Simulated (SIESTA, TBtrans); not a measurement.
# Green-function transport: 3 layers of LiF(001) between ordered CoFe, Fe at both faces (100) leads (relaxed at zero bias, lead layers held)

Which level of theory is enough for the transmission of 3 layers of LiF(001) between ordered CoFe, Fe at both faces (100) leads (relaxed at zero bias, lead layers held)? The current runs along the third cell vector; the first and last atoms are layers of the leads.

Calculated with SIESTA 5.4.2 and TBtrans 5.4.2; PBE, numerical atomic orbitals (DZP), PseudoDojo norm-conserving files converted to PSML; other levels are named step by step, in the first sound run; inputs show where later runs differ.

## Step 1: Set-up

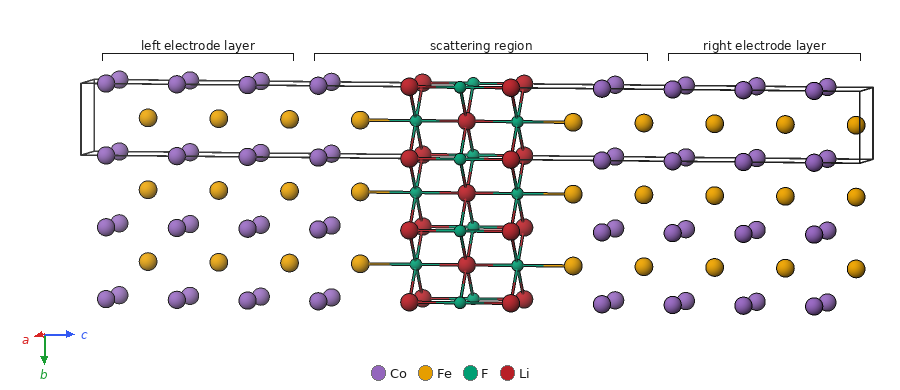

The starting structure, seen from the side, with the c axis across the page (cobalt purple, iron orange, fluorine teal, lithium red). 1×3×1 cells are drawn. Some periodic images of atoms are drawn too.

The cell holds 23 atoms: 8 Co, 9 Fe, 3 F and 3 Li. Cell: a = 2.857 Å, b = 2.857 Å, c = 31.456 Å, α = 90.0°, β = 90.0°, γ = 90.0°. Regions: left electrode layer, 6 atoms (3 Co and 3 Fe); scattering region, 11 atoms (2 Co, 3 Fe, 3 F and 3 Li); right electrode layer, 6 atoms (3 Co and 3 Fe). The structure's axis is c.

## Step 2: Relaxation with the leads held

The cell was put together by a script, and a conductance hangs on how the channel binds, so the channel relaxes first, in a cell of fixed length. The input lists the atoms that are held; the electrode layers are among them, since they must match the electrode run.

Contents of RELAX.fdf:

```
SystemLabel RELAX
NumberOfAtoms 23
NumberOfSpecies 4
%block ChemicalSpeciesLabel
  1 27 Co
  2 26 Fe
  3 9 F
  4 3 Li
%endblock ChemicalSpeciesLabel
LatticeConstant 1.0 Ang
%block LatticeVectors
  2.857000 0.000000 0.000000
  0.000000 2.857000 0.000000
  0.000000 0.000000 31.456000
%endblock LatticeVectors
AtomicCoordinatesFormat Ang
%block AtomicCoordinatesAndAtomicSpecies
  0.000000 0.000000 0.714250 1
  1.428500 1.428500 2.142750 2
  0.000000 0.000000 3.571250 1
  1.428500 1.428500 4.999750 2
  0.000000 0.000000 6.428250 1
  1.428500 1.428500 7.856750 2
  0.000000 0.000000 9.285250 1
  1.428500 1.428500 10.713750 2
  1.428500 1.428500 12.963750 3
  0.000000 0.000000 12.963750 4
  0.000000 0.000000 15.013750 3
  1.428500 1.428500 15.013750 4
  1.428500 1.428500 17.063750 3
  0.000000 0.000000 17.063750 4
  1.428500 1.428500 19.313750 2
  0.000000 0.000000 20.742250 1
  1.428500 1.428500 22.170750 2
  0.000000 0.000000 23.599250 1
  1.428500 1.428500 25.027750 2
  0.000000 0.000000 26.456250 1
  1.428500 1.428500 27.884750 2
  0.000000 0.000000 29.313250 1
  1.428500 1.428500 30.741750 2
%endblock AtomicCoordinatesAndAtomicSpecies
%block DM.InitSpin
  1 1.80
  2 2.60
  3 1.80
  4 2.60
  5 1.80
  6 2.60
  7 1.80
  8 2.60
  15 2.60
  16 1.80
  17 2.60
  18 1.80
  19 2.60
  20 1.80
  21 2.60
  22 1.80
  23 2.60
%endblock DM.InitSpin
XC.Functional GGA
XC.Authors PBE
PAO.BasisSize DZP
PAO.EnergyShift 0.01 Ry
PAO.SplitNorm 0.15
Mesh.Cutoff 200 Ry
ElectronicTemperature 1200 K
Spin polarized
MaxSCFIterations 100
SCF.MustConverge false
SCF.DM.Tolerance 0.001
SCF.H.Tolerance 0.01 eV
SCF.Mixer.Method Pulay
SCF.Mixer.Weight 0.1
SCF.Mixer.History 8
WriteMullikenPop 1
PAO.Polarization.NonPerturbative true
%block kgrid.MonkhorstPack
  4 0 0 0.0
  0 4 0 0.0
  0 0 1 0.0
%endblock kgrid.MonkhorstPack
Diag.ParallelOverK true
MD.TypeOfRun Broyden
MD.Steps 14
MD.MaxForceTol 0.1 eV/Ang
MD.MaxDispl 0.15 Ang
Geometry.Must.Converge false
WriteForces true
WriteMDXmol true
%block Geometry.Constraints
  atom [1 -- 6]
  atom [18 -- 23]
%endblock Geometry.Constraints
```

Run with:

```console
OMP_NUM_THREADS=1 mpirun -n 4 siesta RELAX.fdf > relax.out
```

The log of the run:

```text
[set-up: chosen lines alone; mixer, timer, moment and ruler lines and repeats of a warning are left out throughout]
                           *  WELCOME TO SIESTA  *
reinit: Reading from file RELAX.fdf
reinit: System Label: RELAX
Semicore shell(s) with  8 electrons included in the valence for Co
Semicore shell(s) with  8 electrons included in the valence for Fe
Semicore shell(s) with  2 electrons included in the valence for Li
%block PAO.Basis                 # Define Basis set
# WARNING: This information might be incomplete!
Co                    5                    # Species label, number of l-shells
 n=3   0   1                         # n, l, Nzeta
   2.290
   1.000
 n=4   0   2                         # n, l, Nzeta
   6.393      4.640
   1.000      1.000
 n=3   1   1                         # n, l, Nzeta
   2.537
   1.000
 n=4   1   1                         # n, l, Nzeta
   6.393
   1.000
 n=3   2   2                         # n, l, Nzeta
   3.921      2.439
   1.000      1.000
Fe                    5                    # Species label, number of l-shells
 n=3   0   1                         # n, l, Nzeta
   2.379
   1.000
 n=4   0   2                         # n, l, Nzeta
   6.575      4.796
   1.000      1.000
 n=3   1   1                         # n, l, Nzeta
   2.635
   1.000
 n=4   1   1                         # n, l, Nzeta
   6.575
   1.000
 n=3   2   2                         # n, l, Nzeta
   4.098      2.575
   1.000      1.000
F                     3                    # Species label, number of l-shells
 n=2   0   2                         # n, l, Nzeta
   3.215      2.050
   1.000      1.000
 n=2   1   2                         # n, l, Nzeta
   3.929      2.489
   1.000      1.000
 n=3   2   1                         # n, l, Nzeta
   3.929
   1.000
Li                    3                    # Species label, number of l-shells
 n=1   0   1                         # n, l, Nzeta
   2.447
   1.000
 n=2   0   2                         # n, l, Nzeta
   8.986      6.783
   1.000      1.000
 n=2   1   1                         # n, l, Nzeta
   8.986
   1.000
%endblock PAO.Basis
siesta: System type = bulk
initatomlists: Number of atoms, orbitals, and projectors:     23   380   369
redata: Spin configuration                          = collinear
redata: Mesh Cutoff                                 =   200.0000 Ry
redata: Max. number of SCF Iter                     =      100
Total number of electrons:   310.000000
siesta: k-grid: Number of k-points = 11
  [ 1 -- 6 ]
  [ 18 -- 23 ]
                        Begin Broyden opt. move =      0
Attempting to read DM from file... Failed...
InitMesh: MESH = 30 x 30 x 270 = 243000
InitMesh: Mesh cutoff (required, used) =   200.000   203.621 Ry
[...]
iscf     Eharris(eV)        E_KS(eV)     FreeEng(eV)     dDmax    Ef(eV) dHmax(eV)
   scf:    1   -65692.907259   -66309.290693   -66309.887969  0.666651 -1.899804133.067585
   scf:    2   147640.028089     2471.467591     2470.944003  2.488554 -2.343811**********
   scf:    3   -45024.733809   -64841.653832   -64842.628007  2.622302 -3.099406393.958757
   scf:    4   -66050.823810   -66448.398600   -66449.177172  0.555948 -2.946252 68.066269
   scf:    5   -66534.341910   -66560.097415   -66560.706648  0.231415 -3.099710 37.122914
   scf:    6   -66322.835783   -66494.709765   -66495.263877  0.189036 -3.403610 98.468536
   scf:    7   -66569.915735   -66584.219998   -66584.700913  0.173718 -3.711165 19.423982
   scf:    8   -66596.666801   -66597.297338   -66597.813429  0.165255 -4.213558 13.046679
   scf:    9   -66593.739145   -66598.628919   -66599.154107  0.083948 -4.271761  8.645718
   scf:   10   -66596.854591   -66599.077008   -66599.612745  0.059972 -4.386491  8.708978
   scf:   11   -66600.605889   -66600.143363   -66600.692444  0.022522 -4.428367  3.668826
   scf:   12   -66599.658126   -66599.997360   -66600.519064  0.015452 -4.394554  5.579148
[... 87 or more further cycles, with the geometry moves between them ...]
   scf:    3   -66879.400438   -66593.002174   -66593.409657  0.804845 -4.495273 28.907475
   scf:    4   -66599.869922   -66600.120769   -66600.533408  0.081330 -4.483184  5.294773
   scf:    5   -66599.945656   -66600.646098   -66601.059202  0.036920 -4.484261  4.373627
   scf:    6   -66600.837757   -66600.839149   -66601.253267  0.018153 -4.484024  1.024157
   scf:    7   -66600.842718   -66600.841838   -66601.256114  0.001779 -4.483900  0.913659
   scf:    8   -66600.851217   -66600.847243   -66601.261559  0.000434 -4.483674  0.568514
   scf:    9   -66600.851847   -66600.850405   -66601.264728  0.000789 -4.483411  0.163387
   scf:   10   -66600.850729   -66600.850593   -66601.264936  0.000170 -4.483518  0.111354
   scf:   11   -66600.850684   -66600.850706   -66601.265077  0.000182 -4.483612  0.052443
   scf:   12   -66600.850619   -66600.850674   -66601.265111  0.000335 -4.484252  0.022070
   scf:   13   -66600.850649   -66600.850664   -66601.265114  0.000163 -4.484344  0.011099
   scf:   14   -66600.850658   -66600.850663   -66601.265116  0.000045 -4.484417  0.005640
SCF Convergence by DM+H criterion
max |DM_out - DM_in|         :     0.0000448306
max |H_out - H_in|      (eV) :     0.0056403569
SCF cycle converged after 14 iterations
[...]
siesta: E_KS(eV) =           -66600.8507
[...]
Max    0.090735    constrained
[...]
outcoor: Relaxed atomic coordinates (Ang):
[...]
siesta: Final energy (eV):
siesta:  Band Struct. =  -11137.753744
siesta:       Kinetic =   30657.222170
siesta:       Hartree =   64620.282041
siesta:         Edftu =       0.000000
siesta:       Eso     =       0.000000
siesta:    Ext. field =       0.000000
siesta:         Exch. =  -10508.693503
siesta:         Corr. =    -547.303135
siesta:     Bulk bias =       0.000000
siesta:   Exch.-corr. =  -11055.996638
siesta:  Ion-electron = -161393.337033
siesta:       Ion-ion =   10570.978798
siesta:       Ekinion =       0.000000
siesta: D3 dispersion =       0.000000
siesta:         Total =  -66600.850663
siesta:         Fermi =      -4.484417
siesta: Atomic forces (eV/Ang):
siesta:      1   -0.000000    0.000000    0.012265
siesta:      2    0.000000    0.000000    0.003939
siesta:      3   -0.000000   -0.000000    0.027819
siesta:      4   -0.000000    0.000000   -0.026752
siesta:      5   -0.000000    0.000000    0.070949
siesta:      6   -0.000000    0.000000   -0.240383
siesta:      7    0.000000   -0.000000   -0.046916
siesta:      8   -0.000000    0.000000    0.006184
siesta:      9   -0.000000    0.000000   -0.020929
siesta:     10   -0.000000   -0.000000   -0.043461
siesta:     11    0.000000   -0.000000   -0.003342
siesta:     12    0.000000    0.000000   -0.001828
siesta:     13   -0.000000    0.000000    0.014887
siesta:     14   -0.000000    0.000000    0.039982
siesta:     15   -0.000000    0.000000    0.090735
siesta:     16    0.000000    0.000000    0.069838
siesta:     17   -0.000000    0.000000   -0.001169
siesta:     18    0.000000   -0.000000    0.040860
siesta:     19   -0.000000   -0.000000    0.021361
siesta:     20   -0.000000    0.000000   -0.012217
siesta:     21   -0.000000    0.000000    0.022322
siesta:     22    0.000000   -0.000000    0.004861
siesta:     23   -0.000000    0.000000   -0.021030
siesta: ----------------------------------------
siesta:    Tot   -0.000001    0.000001    0.007975
[...]
WARNING: BASIS_ENTHALPY and BASIS_HARRIS_ENTHALPY files are deprecated. They will be removed in future releases.
[...]
Mulliken Atomic Populations:
Atom #   charge [q] valence [e]      Sz [e]  Species
     1    -0.009891   17.009891    1.775163  Co
     2     0.009774   15.990226    2.979424  Fe
     3    -0.011082   17.011082    1.779575  Co
     4     0.012394   15.987606    2.990716  Fe
     5    -0.010510   17.010510    1.779665  Co
     6     0.024073   15.975927    2.983614  Fe
     7    -0.179203   17.179203    1.766694  Co
     8     0.315147   15.684853    3.146075  Fe
     9    -0.337858    7.337858    0.020578  F
    10     0.154862    2.845138   -0.026441  Li
    11    -0.391685    7.391685    0.000859  F
    12     0.446828    2.553172    0.008953  Li
    13    -0.338046    7.338046    0.020638  F
    14     0.153101    2.846899   -0.026505  Li
    15     0.316263   15.683737    3.149503  Fe
    16    -0.177360   17.177360    1.765273  Co
    17     0.023379   15.976621    2.983741  Fe
    18    -0.012846   17.012846    1.781094  Co
    19     0.013566   15.986434    2.990744  Fe
    20    -0.010939   17.010939    1.780584  Co
    21     0.009927   15.990073    2.979823  Fe
    22    -0.010103   17.010103    1.775245  Co
    23     0.010207   15.989793    2.974617  Fe
-------------------------------------------
 Total    -0.000000               41.379631
[...]
Job completed
Job completed
```

The job ended after 4 min (4 MPI ranks of Arm Neoverse V2, shared host; peak memory 1.1 GiB).

Step by step:

| step | energy less that of the first step (eV) |
| --- | --- |
| 1 | 0.0000 |
| 2 | -0.0273 |
| 3 | -0.0630 |
| 4 | -0.0642 |

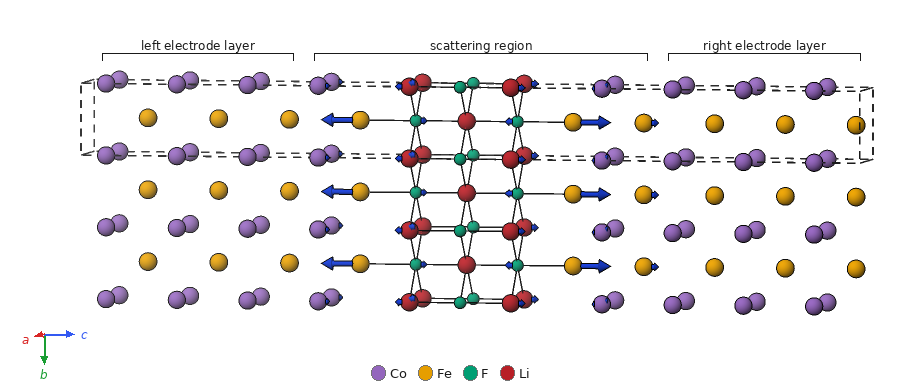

Displacements in the relaxation, exaggerated; the longest in the cell stands for 0.08 Å. 1×3×1 cells are drawn. Some periodic images of atoms are drawn too.

The atoms that moved most (Å):

```csv
atom,dx,dy,dz,length
Fe8,0.000,0.000,-0.076,0.076
Fe15,0.000,0.000,0.072,0.072
F13,0.000,0.000,-0.019,0.019
Fe17,0.000,0.000,0.018,0.018
Li14,0.000,0.000,0.018,0.018
Li10,0.000,0.000,-0.017,0.017
F9,0.000,0.000,0.015,0.015
Co7,0.000,0.000,0.011,0.011
```

Final coordinates:

```xyz
23
Lattice="2.8570 0.0000 0.0000 0.0000 2.8570 0.0000 0.0000 0.0000 31.4560" Properties=species:S:1:pos:R:3 pbc="T T T"
Co    0.0000    0.0000    0.7143
Fe    1.4285    1.4285    2.1428
Co    0.0000    0.0000    3.5713
Fe    1.4285    1.4285    4.9998
Co    0.0000    0.0000    6.4283
Fe    1.4285    1.4285    7.8568
Co    0.0000    0.0000    9.2958
Fe    1.4285    1.4285   10.6381
F     1.4285    1.4285   12.9792
Li    0.0000    0.0000   12.9467
F     0.0000    0.0000   15.0139
Li    1.4285    1.4285   15.0134
F     1.4285    1.4285   17.0450
Li    0.0000    0.0000   17.0813
Fe    1.4285    1.4285   19.3860
Co    0.0000    0.0000   20.7351
Fe    1.4285    1.4285   22.1890
Co    0.0000    0.0000   23.5993
Fe    1.4285    1.4285   25.0278
Co    0.0000    0.0000   26.4563
Fe    1.4285    1.4285   27.8848
Co    0.0000    0.0000   29.3133
Fe    1.4285    1.4285   30.7418
```

This step gave:

- free energy: -66601.2651 eV
- Fermi energy: -4.484 eV
- orbitals: 380
- largest force component on a free atom: 0.09073 eV/Å
- geometry steps: 5

Mulliken moment by atom:

```csv
atom,Mulliken moment (μB)
Co1,1.78
Fe2,2.98
Co3,1.78
Fe4,2.99
Co5,1.78
Fe6,2.98
Co7,1.77
Fe8,3.15
F9,0.02
Li10,-0.03
F11,0.00
Li12,0.01
F13,0.02
Li14,-0.03
Fe15,3.15
Co16,1.76
Fe17,2.98
Co18,1.78
Fe19,2.99
Co20,1.78
Fe21,2.98
Co22,1.78
Fe23,2.97
```

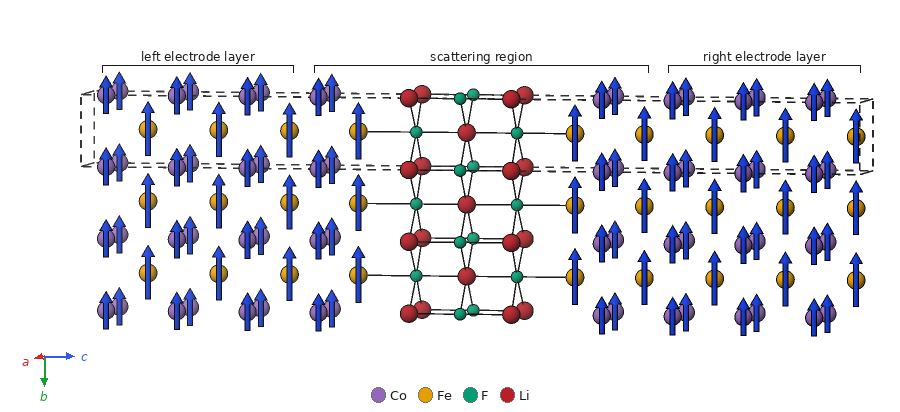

Mulliken moment as arrows, the longest 3.15 μB. Up and down stand for the sign. Arrows give size and sign along the axis of quantisation, drawn up and down the page. 1×3×1 cells are drawn. Some periodic images of atoms are drawn too.

The path lists 4 of the run's 5 geometries; the energy of the last one is missing from the table. From the first geometry to the last the energy changes by -0.0704 eV.

(Part 1 of 5 ends here.)

[Logs are printed without paths, hosts, clocks, repeated set-up lines and the standing remarks that a program may print on its own settings, such as how far it seeks lower states.]

[Hosts, paths, dates, database ids (printed as entryN), source tags and the programs' standing remarks are cut or masked in the printed files.]

[The hand estimate by Mott's formula is printed only where it lies within 25 % of the full integral.]
